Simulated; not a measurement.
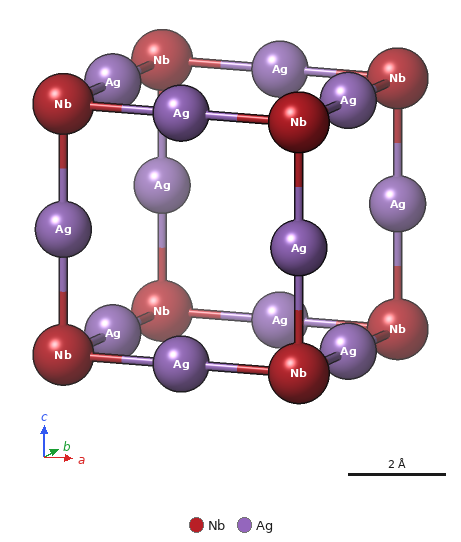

Figure 1. The starting structure (ball-and-stick view of the cell of the calculation, seen slightly off an axis).

Run report: NbAg₃, geometry relaxation (part 1 of 2)

NbAg₃ (Pm-3m, 4 atoms in the cell), computed with DFT, PBE, plane waves, PAW, Ueff = 4 eV on Nb d, no spin polarisation.

The structure was made by swapping elements on the sites of another compound; it need not be a known phase.

What the program printed
```
Nb: projections on atomic orbitals take those of the free atom [Ar 3d10] 4s2 4p6 4d4 5s1, of charge +0.00 (hamiltonian.pseudopotentials.projection_atoms); the dataset's partial waves leave at most 4.9e-6 of an orbital's norm unspanned inside its sphere
Ag: projections on atomic orbitals take those of the free atom [Ar 3d10] 4s2 4p6 4d10 5s1, of charge +0.00 (hamiltonian.pseudopotentials.projection_atoms); the dataset's partial waves leave at most 1.2e-5 of an orbital's norm unspanned inside its sphere
Engine: dft, x86_64-unknown-linux-gnu
Pseudopotentials: kind: paw
Pseudopotential: Nb, paw, valence charge 13, recommended cutoff 420 eV (normal), Nb.paw
Pseudopotential: Ag, paw, valence charge 19, recommended cutoff 420 eV (normal), Ag.paw
Functional definition: PBE
  parameter kappa = 0.804
  parameter beta = 0.06672455060314922
  exchange = pbe_x(kappa = kappa, mu = beta*pi^2/3)
  correlation = pbe_c(beta = beta)
Crystal: 4 atoms, lattice volume = 149.975 Å³
Basis set: ecut = 420 eV, 2945 PW (Γ), exchange–correlation on 72×72×72 points (8 copies of the dense FFT grid, shifted against one another)
Bands: 42, of which v1, the nominal top of the filled ones, is band 35 counted from 1 (34 counted from 0)
Symmetry: 48 space group operations
Space group: Pm-3m (ITA 221), of the structure as read, at distance tolerance 5.3e-5 Å
k-points: 56 of 1000
Non-local potential: Nb, projectors of the file, l = 0: 3, l = 1: 2, l = 2: 2, l = 3: 1
Non-local potential: Ag, projectors of the file, l = 0: 3, l = 1: 2, l = 2: 2, l = 3: 1
PAW form: soft (Blöchl's): semilocal exchange-correlation on the pseudo side does not see the compensation charge
PAW one-centre angular grid: Nb, 590 points (default); XC on 64 Gauss nodes
PAW one-centre angular grid: Ag, 590 points (default); XC on 64 Gauss nodes
Initial density: superposition of atomic densities (chi_scale 0.1, normalization cell, long waves of neutral atoms under a Hubbard term (reshape's long-wave potential 0.00 eV rms, cloud 3.09 Å wide))
Initial wavefunctions: pseudopotential atomic-orbital guess
Functional: x = pbe(κ = 0.804, μ = 0.2195149727645171), c = pbe(β = 0.06672455060314922)
SCF iter   1: F=—  HF=-27313.054803 eV  |F-HF|=—  |Δ(HF+E_count)|=         —  Δρ=5.70e-2  dr2=4.90e0  ethr=3.10e-3  ⟨swp⟩=6.1  Hψ=8028  notcnv=0
preconditioner: auto → LDOS  [metal: Δε(μ)=0.010 eV  Ē_g=5.035 eV  σ=0.100 eV  W_gap=0.06  n_scr=32 (ndim 8)  ℏωp=18.7 eV  f_vac=0.293  D(μ)=6.01/eV (n_scr^D=56)  β→1.0]
SCF iter   2: F=—  HF=-27313.396087 eV  |F-HF|=—  |Δ(HF+E_count)|=   3.41e-1  Δρ=4.91e-2  dr2=2.39e0  ethr=3.10e-3  ⟨swp⟩=2.4  Hψ=4951  notcnv=0  defer=76
SCF iter   3: F=—  HF=-27313.661046 eV  |F-HF|=—  |Δ(HF+E_count)|=   2.65e-1  Δρ=2.22e-2  dr2=2.58e-1  ethr=3.10e-3  ⟨swp⟩=2.5  Hψ=4778  notcnv=0  defer=80
SCF iter   4: F=—  HF=-27314.091497 eV  |F-HF|=—  |Δ(HF+E_count)|=   4.30e-1  Δρ=6.28e-3  dr2=5.15e-2  ethr=3.69e-4  ⟨swp⟩=2.0  Hψ=4069  notcnv=0  defer=82
SCF iter   5: F=—  HF=-27314.094753 eV  |F-HF|=—  |Δ(HF+E_count)|=   3.26e-3  Δρ=1.92e-3  dr2=3.19e-3  ethr=7.36e-5  ⟨swp⟩=2.4  Hψ=3747  notcnv=0  defer=91
SCF iter   6: F=—  HF=-27314.096141 eV  |F-HF|=—  |Δ(HF+E_count)|=   1.39e-3  Δρ=5.21e-4  dr2=3.69e-4  ethr=4.55e-6  ⟨swp⟩=2.2  Hψ=2814  notcnv=0  defer=91
SCF iter   7: F=—  HF=-27314.096295 eV  |F-HF|=—  |Δ(HF+E_count)|=   1.54e-4  Δρ=9.47e-5  dr2=1.15e-5  ethr=5.27e-7  ⟨swp⟩=2.0  Hψ=3328  notcnv=0  defer=91
SCF iter   8: F=—  HF=-27314.096293 eV  |F-HF|=—  |Δ(HF+E_count)|=   2.73e-6  Δρ=1.46e-5  dr2=3.90e-7  ethr=1.64e-8  ⟨swp⟩=2.3  Hψ=4004  notcnv=0  defer=91
SCF iter   9: F=-27314.096293 eV  HF=-27314.096293 eV  |F-HF|=2.36e-9  |Δ(HF+E_count)|=   2.04e-8  Δρ=2.04e-6  dr2=9.18e-9  ethr=1.43e-10  ⟨swp⟩=9.9  Hψ=9293  notcnv=0
SCF 1 converged in 9 iterations: F = -27314.096293 eV  dr2 = 9.18e-9
  greatest PAW one-centre occupation: 1.000 electrons in one spin orbital (limit 2), on the Ag atom at site 3 (counted from 0), in its partial waves of l = 0
relax step   1: F+E_penalty+E_count = -27314.09629256 eV  Δ(F+E_penalty+E_count) = +0.000e0 eV  max|allowed force component| = 3.001e-29 eV/Å  Δτ_max = 0.0000 Å  P = +3.712 GPa  Ω = 149.975 Å³  (9 SCF iters, dr2 threshold 1.00e-7 eV, accepted)
Crystal: 4 atoms, lattice volume = 170.746 Å³
Basis set: ecut = 420 eV, 3287 PW (Γ), exchange–correlation on 72×72×72 points (8 copies of the dense FFT grid, shifted against one another)
Initial density: handed on by an earlier stage of this run
Initial wavefunctions: those handed on with the density
iter 1 solved again at ethr=2.82e-4 eV; its pass at ethr=3.10e-3 eV (dr2=1.97e-1 eV) is discarded
SCF iter   1: F=—  HF=-27314.355705 eV  |F-HF|=—  |Δ(HF+E_count)|=         —  Δρ=9.28e-3  dr2=2.05e-1  ethr=2.82e-4  ⟨swp⟩=1.0  Hψ=11138  notcnv=0
preconditioner: auto → LDOS  [metal: Δε(μ)=0.035 eV  Ē_g=6.033 eV  σ=0.100 eV  W_gap=0.19  n_scr=32 (ndim 8)  ℏωp=17.5 eV  f_vac=0.326  D(μ)=1.61/eV (n_scr^D=6)  β→1.0]
SCF iter   2: F=—  HF=-27314.380972 eV  |F-HF|=—  |Δ(HF+E_count)|=   2.53e-2  Δρ=1.21e-2  dr2=2.55e-1  ethr=2.82e-4  ⟨swp⟩=2.0  Hψ=4481  notcnv=0
SCF iter   3: F=—  HF=-27314.321258 eV  |F-HF|=—  |Δ(HF+E_count)|=   5.97e-2  Δρ=1.62e-3  dr2=2.92e-3  ethr=2.82e-4  ⟨swp⟩=2.0  Hψ=4128  notcnv=0  defer=96
SCF iter   4: F=—  HF=-27314.321733 eV  |F-HF|=—  |Δ(HF+E_count)|=   4.75e-4  Δρ=3.78e-4  dr2=2.57e-4  ethr=4.17e-6  ⟨swp⟩=2.0  Hψ=3235  notcnv=0  defer=96
SCF iter   5: F=—  HF=-27314.321714 eV  |F-HF|=—  |Δ(HF+E_count)|=   1.89e-5  Δρ=6.51e-5  dr2=8.63e-6  ethr=3.67e-7  ⟨swp⟩=2.0  Hψ=3493  notcnv=0  defer=96
SCF iter   6: F=-27314.321715 eV  HF=-27314.321715 eV  |F-HF|=3.60e-8  |Δ(HF+E_count)|=   1.30e-6  Δρ=9.89e-6  dr2=1.25e-7  ethr=5.71e-10  ⟨swp⟩=7.8  Hψ=10981  notcnv=0
SCF 2 converged in 6 iterations: F = -27314.321715 eV  dr2 = 1.25e-7
relax step   2: F+E_penalty+E_count = -27314.32171534 eV  Δ(F+E_penalty+E_count) = -2.254e-1 eV  max|allowed force component| = 9.483e-30 eV/Å  Δτ_max = 0.0000 Å  P = +0.214 GPa  Ω = 170.746 Å³  energy of the carried Pulay correction = -3.687e-3 eV  (6 SCF iters, dr2 threshold 4.00e-7 eV, accepted)
Crystal: 4 atoms, lattice volume = 172.207 Å³
Basis set: ecut = 420 eV, 3407 PW (Γ), exchange–correlation on 72×72×72 points (8 copies of the dense FFT grid, shifted against one another)
iter 1 solved again at ethr=4.26e-7 eV; its pass at ethr=3.10e-3 eV (dr2=2.98e-4 eV) is discarded
SCF iter   1: F=—  HF=-27314.322751 eV  |F-HF|=—  |Δ(HF+E_count)|=         —  Δρ=5.56e-4  dr2=6.71e-4  ethr=4.26e-7  ⟨swp⟩=2.0  Hψ=9741  notcnv=0
eigensolver tolerance schedule calibrated: the retry pair's looser diagonalisation under-reported the residual by θ = 0.56 (0.14/decade); ethr = c·dr2/N_el runs at the constant in force after the calibration composes with the one it found (an armed cap, an earlier calibration), c = 4.8e-2
preconditioner: auto → LDOS  [metal: Δε(μ)=0.036 eV  Ē_g=5.818 eV  σ=0.100 eV  W_gap=0.20  n_scr=32 (ndim 8)  ℏωp=17.4 eV  f_vac=0.332  D(μ)=1.65/eV (n_scr^D=6)  β→1.0]
SCF iter   2: F=—  HF=-27314.322833 eV  |F-HF|=—  |Δ(HF+E_count)|=   8.21e-5  Δρ=6.73e-4  dr2=7.88e-4  ethr=4.26e-7  ⟨swp⟩=2.0  Hψ=4317  notcnv=0
SCF iter   3: F=—  HF=-27314.322650 eV  |F-HF|=—  |Δ(HF+E_count)|=   1.83e-4  Δρ=7.53e-5  dr2=5.03e-6  ethr=4.26e-7  ⟨swp⟩=2.0  Hψ=4092  notcnv=0
SCF iter   4: F=—  HF=-27314.322649 eV  |F-HF|=—  |Δ(HF+E_count)|=   1.34e-6  Δρ=1.58e-5  dr2=4.33e-7  ethr=3.47e-9  ⟨swp⟩=2.0  Hψ=4316  notcnv=0
SCF iter   5: F=-27314.322649 eV  HF=-27314.322649 eV  |F-HF|=4.52e-9  |Δ(HF+E_count)|=   1.74e-8  Δρ=2.16e-6  dr2=1.28e-8  ethr=7.93e-11  ⟨swp⟩=5.4  Hψ=8786  notcnv=0
SCF 3 converged in 5 iterations: F = -27314.322649 eV  dr2 = 1.28e-8
relax step   3: F+E_penalty+E_count = -27314.32264873 eV  Δ(F+E_penalty+E_count) = -9.334e-4 eV  max|allowed force component| = 1.814e-29 eV/Å  Δτ_max = 0.0000 Å  P = +0.045 GPa  Ω = 172.207 Å³  energy of the carried Pulay correction = -3.928e-3 eV  (5 SCF iters, dr2 threshold 1.15e-7 eV, accepted)
Basis set: ecut = 420 eV, 3407 PW (Γ), exchange–correlation on 80×80×80 points (8 copies of the dense FFT grid, shifted against one another)
Initial wavefunctions: pseudopotential atomic-orbital guess (no wavefunctions were taken with the density)
iter 1 solved again at ethr=1.94e-7 eV; its pass at ethr=3.10e-3 eV (dr2=1.36e-4 eV) is discarded
SCF iter   1: F=—  HF=-27314.320694 eV  |F-HF|=—  |Δ(HF+E_count)|=         —  Δρ=2.69e-4  dr2=1.32e-5  ethr=1.94e-7  ⟨swp⟩=3.5  Hψ=14062  notcnv=0
preconditioner: auto → LDOS  [metal: Δε(μ)=0.036 eV  Ē_g=5.804 eV  σ=0.100 eV  W_gap=0.20  n_scr=32 (ndim 8)  ℏωp=17.4 eV  f_vac=0.330  D(μ)=1.65/eV (n_scr^D=6)  β→1.0]
SCF iter   2: F=—  HF=-27314.325282 eV  |F-HF|=—  |Δ(HF+E_count)|=   4.59e-3  Δρ=3.86e-5  dr2=2.74e-6  ethr=1.89e-8  ⟨swp⟩=3.0  Hψ=4829  notcnv=0
SCF iter   3: F=—  HF=-27314.325278 eV  |F-HF|=—  |Δ(HF+E_count)|=   3.58e-6  Δρ=2.70e-5  dr2=1.26e-6  ethr=3.91e-9  ⟨swp⟩=2.2  Hψ=4110  notcnv=0
SCF iter   4: F=—  HF=-27314.325281 eV  |F-HF|=—  |Δ(HF+E_count)|=   2.88e-6  Δρ=3.19e-6  dr2=3.13e-8  ethr=1.80e-9  ⟨swp⟩=2.0  Hψ=3405  notcnv=0
SCF iter   5: F=—  HF=-27314.325282 eV  |F-HF|=—  |Δ(HF+E_count)|=   2.24e-7  Δρ=8.62e-7  dr2=1.91e-9  ethr=4.47e-11  ⟨swp⟩=2.7  Hψ=3156  notcnv=0
SCF iter   6: F=—  HF=-27314.325282 eV  |F-HF|=—  |Δ(HF+E_count)|=   1.87e-8  Δρ=1.47e-7  dr2=6.83e-11  ethr=2.73e-12  ⟨swp⟩=2.7  Hψ=3157  notcnv=0
SCF iter   7: F=-27314.325282 eV  HF=-27314.325282 eV  |F-HF|=7.28e-12  |Δ(HF+E_count)|=  2.47e-10  Δρ=2.26e-8  dr2=1.36e-12  ethr=1.00e-12  ⟨swp⟩=4.9  Hψ=7861  notcnv=0
SCF 4 converged in 7 iterations: F = -27314.325282 eV  dr2 = 1.36e-12
  greatest PAW one-centre occupation: 1.000 electrons in one spin orbital (limit 2), on the Ag atom at site 1 (counted from 0), in its partial waves of l = 0
relax step   4: F+E_penalty+E_count = -27314.32528156 eV  Δ(F+E_penalty+E_count) = -2.633e-3 eV  max|allowed force component| = 1.918e-29 eV/Å  Δτ_max = 0.0000 Å  P = +0.033 GPa  Ω = 172.207 Å³  stress off target by 3.30e-2 GPa  SCF on the basis re-selected at this cell (its energy is not comparable with the rows above)  (7 SCF iters)
```

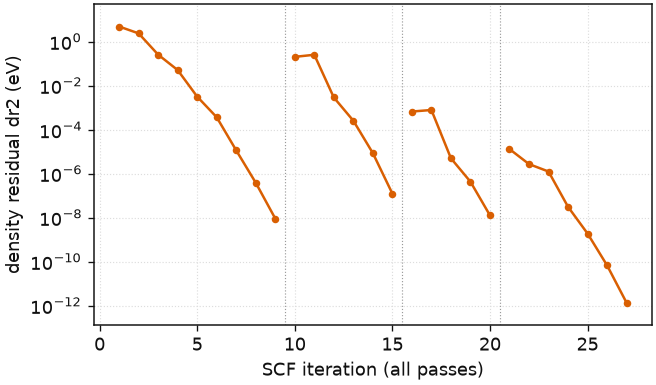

Figure 2. Convergence of the self-consistent field: density residual dr2 against the SCF iteration. The dotted lines part the SCF passes of the relaxation: geometry steps, rejected trials and re-solves on a re-selected basis. The passes take 9, 6, 5 and 7 iterations.

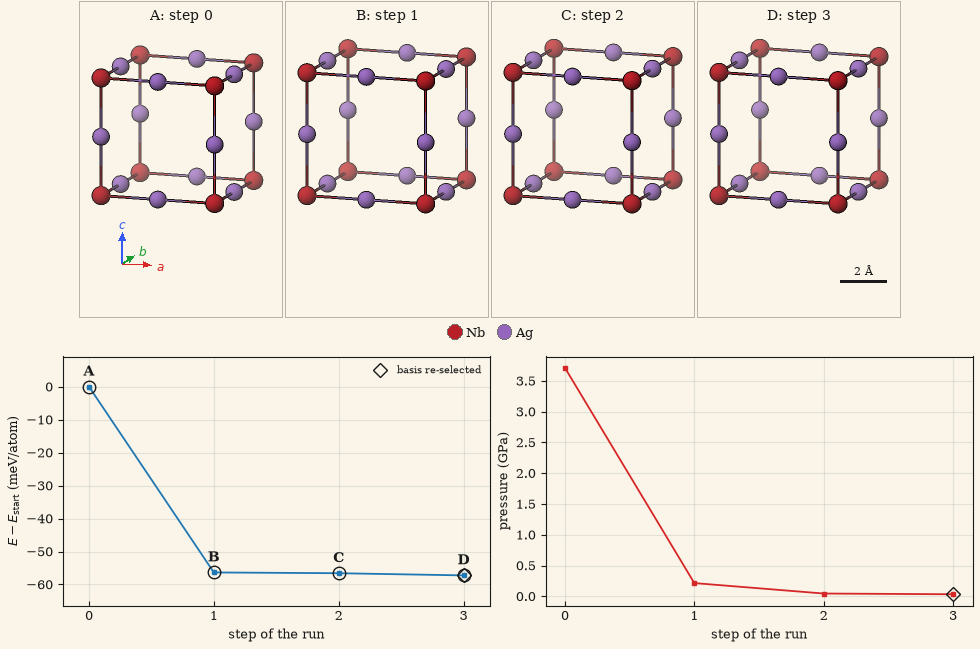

Figure 3. Frames of the relaxation (ball-and-stick view of the cell of the calculation, seen slightly off an axis) above the curves, on which the letters mark them (the first geometry is step 0 here and step 1 in the log).

Timing: the run behind this (4 atoms in its input) took 2.2 min of wall time on one thread of Intel Xeon Platinum 8259CL (Skylake/Cascade Lake), with a peak memory of 0.86 GiB. The command was `dft run input.yaml --threads 1 --pin off --max-ram 2560MiB --backend cpu --events-out ev --progress --plain --runs-dir out`. The host was shared, and the program was a development build.
